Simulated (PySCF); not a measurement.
**BClO (boron chloride oxide): levels of theory compared**

We compute a comparison of 6 runs (HF/3-21G, B2PLYP/def2-TZVPP, M06-L/def2-TZVPP, PBE/def2-TZVPP, SVWN5/def2-TZVPP, r2SCAN/def2-TZVPP) of BClO (boron chloride oxide). Input form: a Python script.

Program for the calculation: PySCF 2.14.0.

1 further run of the same task is left out (set aside as unsound or not needed). Runs told in other sessions of the task aren't counted.

## 1. The molecule

BClO: 3 atoms, total charge 0, spin state singlet. SMILES: `O=BCl`. Geometry: relaxed at GFN2-xTB.

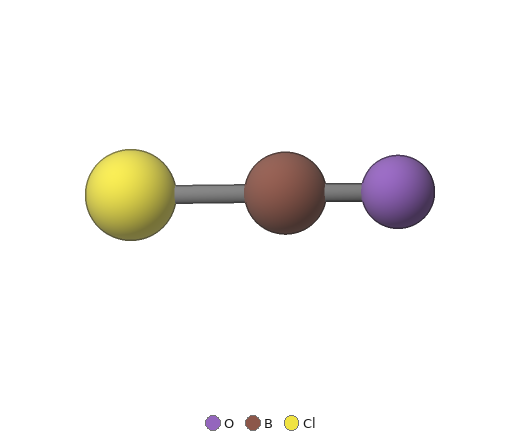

Viewed from a chosen angle; oxygen purple, boron brown, chlorine yellow.

## 2. A single-point energy at HF/3-21G (run 1)

File input.py:

```python
# boron chloride oxide
from pyscf import gto

mol = gto.M(
    atom='O 1.019560 0.606200 0.626990; B 0.113080 0.066620 0.069470; Cl -1.132640 -0.672810 -0.696460',
    verbose=4,
    basis='3-21g',
    max_memory=1860,
    charge=0,
)

myscf = mol.RHF()
myscf.conv_tol = 1e-10
myscf.kernel()
if not myscf.converged:
    myscf = myscf.newton().run(myscf.mo_coeff, myscf.mo_occ)

etot = myscf.e_tot
print('E = %.10f Eh' % etot)
```

On the command line:

```console
OMP_NUM_THREADS=1 python input.py
```

Output:

```text
PySCF version 2.14.0

[... 57 lines left out ...]
converged SCF energy = -556.3565497107
E = -556.3565497107 Eh
```

Wall time 0.6 s (1 thread of Arm Neoverse V2, shared host); peak memory 0.12 GiB.

## 3. A single-point energy at B2PLYP/def2-TZVPP (run 2)

File input.py:

```python
# boron chloride oxide
from pyscf import gto, dft, mp

mol = gto.Mole()
mol.atom = '''
O      1.926689     1.145552     1.184839
B      0.213690     0.125894     0.131279
Cl    -2.140379    -1.271427    -1.316119
'''
mol.verbose = 3
mol.unit = 'bohr'
mol.spin = 0
mol.basis = 'def2-tzvpp'
mol.max_memory = 1860
mol.build()

ks = dft.RKS(mol)
ks.xc = '0.53*HF + 0.47*B88, 0.73*LYP'
ks.grids.level = 5
ks.conv_tol = 1e-10
ks.kernel()
if not ks.converged:
    ks = ks.newton().run(ks.mo_coeff, ks.mo_occ)

pt = mp.MP2(ks, frozen=7).run()
e_final = ks.e_tot + 0.27 * pt.e_corr
print('PT2 part  %.8f' % (0.27 * pt.e_corr))
print(f'total energy: {e_final:.8f} hartree')
```

On the command line:

```console
OMP_NUM_THREADS=1 python input.py
```

Output:

```text
converged SCF energy = -560.043123731263
E(RMP2) = -560.664797100027  E_corr = -0.621673368763332
E(SCS-RMP2) = -560.647056243587  E_corr = -0.60393251232404
PT2 part  -0.16785181
total energy: -560.21097554 hartree
```

Run time: 9.6 s. Hardware: 1 thread of Arm Neoverse V2, shared host; peak memory 0.52 GiB.

Runs 3 to 5 aren't shown in full; the table further down has their settings and results.

## 4. A single-point energy at r2SCAN/def2-TZVPP (run 6)

File input.py:

```python
from pyscf import gto, dft

mol = gto.M(
    atom='''
O      1.926689     1.145552     1.184839
B      0.213690     0.125894     0.131279
Cl    -2.140379    -1.271427    -1.316119
''',
    spin=0,
    verbose=4,
    basis='def2-tzvpp',
    unit='bohr',
    max_memory=1860,
)

ks = dft.RKS(mol)
ks.xc = 'r2scan'
ks.grids.level = 5
ks.conv_tol = 1e-10
ks.kernel()
if not ks.converged:
    ks = ks.newton().run(ks.mo_coeff, ks.mo_occ)

e_tot = ks.e_tot
print('E = %.10f Eh' % e_tot)
```

On the command line:

```console
OMP_NUM_THREADS=1 python input.py
```

Output:

```text
PySCF version 2.14.0

[... 76 lines left out ...]
converged SCF energy = -560.322959591105
E = -560.3229595911 Eh
```

It took 21 s on 1 thread of Arm Neoverse V2, shared host; peak memory 0.55 GiB.

## 5. Overview of the runs

```
run              level  frozen core orbitals  integration grid  energy (Eh)  dipole moment (D)  HOMO energy (eV)  LUMO energy (eV)  wall time
  1           HF/3-21G                     –                 –  -556.356550               1.86            -13.61              4.69      0.6 s
  2  B2PLYP/def2-TZVPP                     7                 5  -560.210976               3.03            -11.25              0.98      9.6 s
  3   M06-L/def2-TZVPP                     –                 5  -560.388218               2.77             -8.59              0.01       21 s
  4     PBE/def2-TZVPP                     –                 5  -560.103421               2.72             -8.41             -0.75      9.6 s
  5   SVWN5/def2-TZVPP                     –                 5  -558.122717               2.76             -8.62             -0.94      6.6 s
  6  r2SCAN/def2-TZVPP                     –                 5  -560.322960               2.83             -8.73             -0.20       21 s
```

## 6. Outcome

| quantity | value |
| --- | --- |
| run 6: total energy | -560.32296 Eh |
| run 6: dipole moment | 2.83 D |
| run 6: HOMO energy | -8.73 eV |
| run 6: LUMO energy | -0.20 eV |
| run 6: HOMO–LUMO gap | 8.53 eV |

What this shows: The dipole moment (its size) runs from 1.86 D (HF/3-21G) to 3.03 D (B2PLYP/def2-TZVPP). The two ends differ in method and basis. A double hybrid's value is that of its SCF part. The HOMO–LUMO gap runs from 7.66 eV (PBE/def2-TZVPP) to 18.30 eV (HF/3-21G). Totals of different functionals can't be ranked against each other. All runs together took 68 s, the longest 21 s.
